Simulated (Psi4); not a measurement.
**AlNH3O (SMILES [NH2][Al][OH]): UTPSS/def2-SVPD**

Aim: the energy change on altering one bond length of AlNH3O at UTPSS/def2-SVPD, from 2 runs. 

Program for the calculation: Psi4 1.11.

**1. The structure to begin with**

AlNH3O: 6 atoms, total charge 0, spin state doublet. SMILES: `[NH2][Al][OH]`. The coordinates come from a PBE0-D4/def2-TZVP relaxation. This is one conformer, not always the lowest.

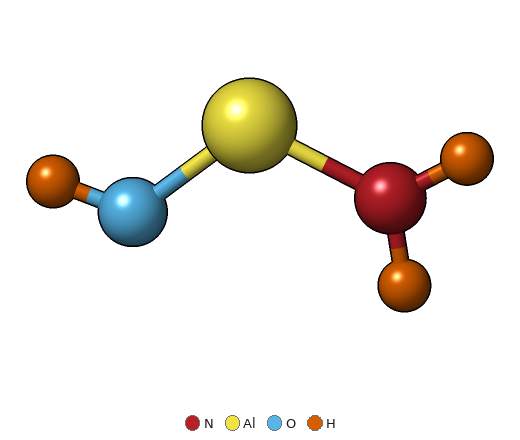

Viewed from a chosen angle; nitrogen red, aluminium yellow, oxygen blue, hydrogen orange.

**2. Energy and gradient at UTPSS/def2-SVPD**

The input, alh3no.xyz:

```xyz
6
AlH3NO
N     -0.923900     0.240200    -0.760800
Al     0.595200     0.601300     0.070700
O      1.194100    -0.618500     1.101200
H     -1.434300    -0.623600    -0.657200
H     -1.394700     0.861600    -1.396800
H      2.005700    -0.525100     1.596800
```

The input, run.py:

```python
import psi4

psi4.set_memory(2200000000)
psi4.set_num_threads(1)
psi4.core.set_output_file('psi4.out', False)

with open('alh3no.xyz') as f:
    atoms = ''.join(f.readlines()[2:])
geom = psi4.geometry('0 2\n' + atoms + 'symmetry c1')

options = {'basis': 'def2-SVPD', 'reference': 'uks', 'puream': True, 'e_convergence': 1e-09, 'd_convergence': 1e-08, 'scf_type': 'pk', 'dft_radial_points': 99, 'dft_spherical_points': 590, 'maxiter': 100}
psi4.set_options(options)

E, wfn = psi4.gradient('tpss', return_wfn=True)
print('gradient / Eh bohr^-1')
print(E.np.round(6))
print(f'energy = {wfn.energy():.10f} Eh')
```

On the command line:

```
python run.py
```

psi4.out:

```text
[...]
  Running in c1 symmetry.
[...]
  Nuclear repulsion =   93.731213434316217
[...]
  Multiplicity = 2
[...]
  Nalpha       = 16
  Nbeta        = 15
[...]
    Number of basis functions: 91
[...]
   @UKS iter   1:  -373.50431107335288    1.03768e-02   1.33028e-02 ADIIS/DIIS
[...]
   @UKS iter  13:  -374.12859859577406   -3.69482e-12   5.39434e-09 DIIS
[...]
   @S^2 Observed:                7.519345538E-01
[...]
    Orbital Energies [Eh]
    ---------------------
    Alpha Occupied:
       1A    -55.624655     2A    -18.889632     3A    -14.091101
       4A     -3.985208     5A     -2.560297     6A     -2.558641
       7A     -2.554634     8A     -0.898548     9A     -0.760747
      10A     -0.460312    11A     -0.435584    12A     -0.374496
      13A     -0.311911    14A     -0.283871    15A     -0.225739
      16A     -0.177020
    Alpha Virtual:
      17A     -0.038035    18A     -0.007525    19A      0.002222
      20A      0.041402    21A      0.059338    22A      0.066350
      23A      0.078606    24A      0.095681    25A      0.103132
[...]
  @UKS Final Energy:  -374.12859859577406
   => Energetics <=
    Nuclear Repulsion Energy =             93.7312134343162171
    One-Electron Energy =                -703.4363405558293607
    Two-Electron Energy =                 270.9116366930514346
    DFT Exchange-Correlation Energy =     -35.3351081673123772
    Empirical Dispersion Energy =           0.0000000000000000
    VV10 Nonlocal Energy =                  0.0000000000000000
    Total Energy =                       -374.1285985957740650
  UHF NO Occupations:
  HONO-2 :   14  A 1.9997722
  HONO-1 :   15  A 1.9993290
[...]
 Multipole Moments:
 ------------------------------------------------------------------------------------
     Multipole            Electronic (a.u.)      Nuclear  (a.u.)        Total (a.u.)
 ------------------------------------------------------------------------------------
 L = 1.  Multiply by 2.5417464519 to convert [e a0] to [Debye]
 Dipole X            :          2.0064472           -1.9880953            0.0183520
 Dipole Y            :          1.3580849           -1.1262401            0.2318448
 Dipole Z            :          0.6437273           -0.7510462           -0.1073189
 Magnitude           :                                                    0.2561370
[...]
  -Total Gradient:
     Atom            X                  Y                   Z
    ------   -----------------  -----------------  -----------------
       1        0.000432133834     0.000396159267     0.000085410707
       2       -0.003532877376    -0.016458739536     0.006123116184
       3        0.002765209433     0.012838660086    -0.004770162102
       4        0.005571118855     0.008532263199    -0.000668805645
       5        0.004809243486    -0.005859903298     0.006244966610
       6       -0.010006483530     0.000551047058    -0.006988572555
[...]
```

The script printed:

```text
gradient / Eh bohr^-1
[[ 4.3200e-04  3.9600e-04  8.5000e-05]
 [-3.5330e-03 -1.6459e-02  6.1230e-03]
 [ 2.7650e-03  1.2839e-02 -4.7700e-03]
 [ 5.5710e-03  8.5320e-03 -6.6900e-04]
 [ 4.8090e-03 -5.8600e-03  6.2450e-03]
 [-1.0006e-02  5.5100e-04 -6.9890e-03]]
energy = -374.1285985958 Eh
```

Run time: 41 s. Hardware: 1 thread of Intel Xeon 6975P-C (Granite Rapids), shared host; peak memory 1.3 GiB.

**3. The distorted shape: the energy at UTPSS/def2-SVPD**

The input, alh3no.inp:

```
memory 2200 MB

molecule mol {
  0 2
  N     -0.547271    -0.256905    -0.252015
  Al     0.971829     0.104195     0.579485
  O      1.570729    -1.115605     1.609985
  H     -1.057671    -1.120705    -0.148415
  H     -1.394700     0.861600    -1.396800
  H      2.382329    -1.022205     2.105585
  units angstrom
  symmetry c1
}

set {
  reference            uks
  puream               true
  e_convergence        1e-09
  d_convergence        1e-08
  scf_type             pk
  dft_radial_points    99
  dft_spherical_points 590
  maxiter              100
}

energy_value, wavefunction = energy('tpss/def2-SVPD', return_wfn=True)
oeprop(wavefunction, 'WIBERG_LOWDIN_INDICES', 'DIPOLE', 'QUADRUPOLE')
```

On the command line:

```
psi4 alh3no.inp alh3no.out -n 1
```

alh3no.out:

```text
[...]
  Running in c1 symmetry.
[...]
  Nuclear repulsion =   91.203824957867155
[...]
  Multiplicity = 2
[...]
  Nalpha       = 16
  Nbeta        = 15
[...]
    Number of basis functions: 91
[...]
   @UKS iter   1:  -373.17740839937784    1.27751e-01   1.41385e-02 DIIS/ADIIS
[...]
   @UKS iter  19:  -373.99162871010145   -3.12639e-12   4.94705e-09 DIIS
[...]
   @S^2 Observed:                7.666014679E-01
[...]
    Orbital Energies [Eh]
    ---------------------
    Alpha Occupied:
       1A    -55.633583     2A    -18.893272     3A    -14.122799
       4A     -3.993277     5A     -2.568009     6A     -2.567010
       7A     -2.562835     8A     -0.902242     9A     -0.719566
      10A     -0.460538    11A     -0.397395    12A     -0.319740
      13A     -0.312194    14A     -0.287118    15A     -0.219664
      16A     -0.181717
    Alpha Virtual:
      17A     -0.144319    18A     -0.039165    19A     -0.005255
      20A      0.021666    21A      0.040117    22A      0.060513
      23A      0.068778    24A      0.092796    25A      0.102355
[...]
  @UKS Final Energy:  -373.99162871010145
   => Energetics <=
    Nuclear Repulsion Energy =             91.2038249578671554
    One-Electron Energy =                -698.3334329193460235
    Two-Electron Energy =                 268.2902621298064787
    DFT Exchange-Correlation Energy =     -35.1522828784290411
    Empirical Dispersion Energy =           0.0000000000000000
    VV10 Nonlocal Energy =                  0.0000000000000000
    Total Energy =                       -373.9916287101014518
  UHF NO Occupations:
  HONO-2 :   14  A 1.9991009
  HONO-1 :   15  A 1.9928794
[...]
 Multipole Moments:
 ------------------------------------------------------------------------------------
     Multipole            Electronic (a.u.)      Nuclear  (a.u.)        Total (a.u.)
 ------------------------------------------------------------------------------------
 L = 1.  Multiply by 2.5417464519 to convert [e a0] to [Debye]
 Dipole X            :          2.4794537           -2.3292371            0.1502166
 Dipole Y            :          0.9820569           -0.6759739            0.3060830
 Dipole Z            :          1.1546247           -1.2118919           -0.0572672
 Magnitude           :                                                    0.3457331
 L = 2.  Multiply by 1.3450342976 to convert [e a0^2] to [Debye ang]
 Quadrupole XX       :       -116.9042932          100.9431052          -15.9611881
 Quadrupole XY       :         24.2869209          -24.4196728           -0.1327519
[...]
```

It took 49 s on 1 thread of Intel Xeon 6975P-C (Granite Rapids), shared host; peak memory 1.3 GiB.

**4. Outcome**

Level: UTPSS/def2-SVPD.

| quantity | value |
| --- | --- |
| first shape: total energy | -374.12860 Eh |
| first shape: dipole moment | 0.65 D |
| first shape: HOMO energy (highest over α and β) | -4.82 eV |
| first shape: LUMO energy (lowest over α and β) | -3.42 eV |
| first shape: ⟨S²⟩ | 0.752 |
| first shape: largest force on an atom | 0.921 eV/Å |
| distorted shape: total energy | -373.99163 Eh |
| distorted shape: dipole moment | 0.88 D |
| distorted shape: HOMO energy (highest over α and β) | -4.94 eV |
| distorted shape: LUMO energy (lowest over α and β) | -3.93 eV |
| distorted shape: ⟨S²⟩ | 0.767 |
| energy change with the N1–H5 bond stretched from 1.006 to 1.811 Å | 3.727 eV |

What this shows: With the N1–H5 bond stretched from 1.006 to 1.811 Å the energy rises by 3.73 eV (360 kJ/mol). The first shape isn't relaxed at this level, so the change isn't measured from a minimum. The largest force (first shape) is 0.92 eV/Å: the shape isn't a stationary point for this species at this level.
